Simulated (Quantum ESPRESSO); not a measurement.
# ZrO2 [001], fluorite: the electronic dielectric constant against strain along c

How does ε∞, from linear response (ph.x, fixed occupations, ions clamped), follow the strain along c? The symmetry of the cell is held, so distortions that would lower it, which this phase may prefer, aren't tested.

Calculated with Quantum ESPRESSO 7.5, PBEsol, GBRV 1.5 ultrasoft potentials, cutoff 680 eV, Fermi–Dirac smearing 0.02 eV, k-mesh 8×8×6, no spin polarisation, no spin-orbit coupling.

| strain along c (%) | V (Å³/atom) | ε_xx | ε_yy | ε_zz | mean | gap (eV) |
| --- | --- | --- | --- | --- | --- | --- |
| −3 | 10.604 | 5.916 | 5.916 | 5.685 | 5.839 | 2.919 |
| −2 | 10.675 | 5.886 | 5.886 | 5.731 | 5.834 | 3.067 |
| −1 | 10.746 | 5.860 | 5.860 | 5.784 | 5.835 | 3.207 |
| 0 | 10.819 | 5.839 | 5.839 | 5.842 | 5.840 | 3.335 |
| 2 | 10.967 | 5.809 | 5.809 | 5.976 | 5.864 | 3.087 |
| 3 | 11.042 | 5.800 | 5.800 | 6.051 | 5.883 | 2.954 |

**Question.** Give the mean ε∞ and the long-wavelength refractive index at x = 1, a row left out above (x is the first column).

Least squares with ε = e0 + e1 x + e2 x² gives e0 = 5.8399, e1 = 0.0073786 and e2 = 0.002336. At x = 1 this is 5.850, so n = √ε = 2.419 as an average over directions. The run itself gives 5.850, so the estimate misses by 0.000, a rounding's worth.

Along the table the mean ε∞ doesn't follow the smallest gap simply. Semilocal functionals tend to give ε∞ too large, the k-mesh wasn't converged for it (a zone-centred mesh of this size overestimates it where the gap is small), and polar lattice vibrations add to the static constant, which isn't calculated here.

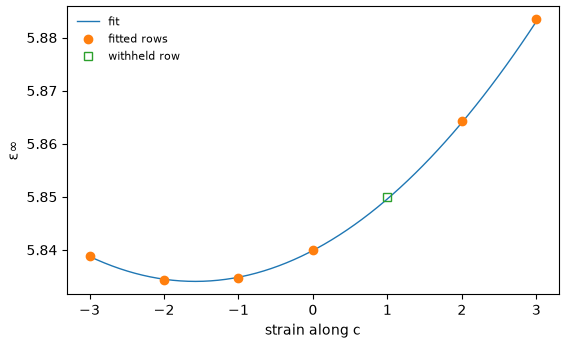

The fitted law, the rows behind it and the withheld row.

Wall times in the study that this comes from, which may hold more runs than are used here (Quantum ESPRESSO's pw.x, PBEsol, ZrO2, cutoff 680.3 eV), all on 8 MPI ranks of Arm Neoverse V1, shared host:

| run | atoms | k-mesh | runs | wall time |
| --- | --- | --- | --- | --- |
| cell relaxation | 3 | 9×9×9 | 1 | 6.5 s |
| cell relaxation, bands at fixed density and linear response | 6 | 8×8×6 | 7 | 2.8 to 3.3 min each |
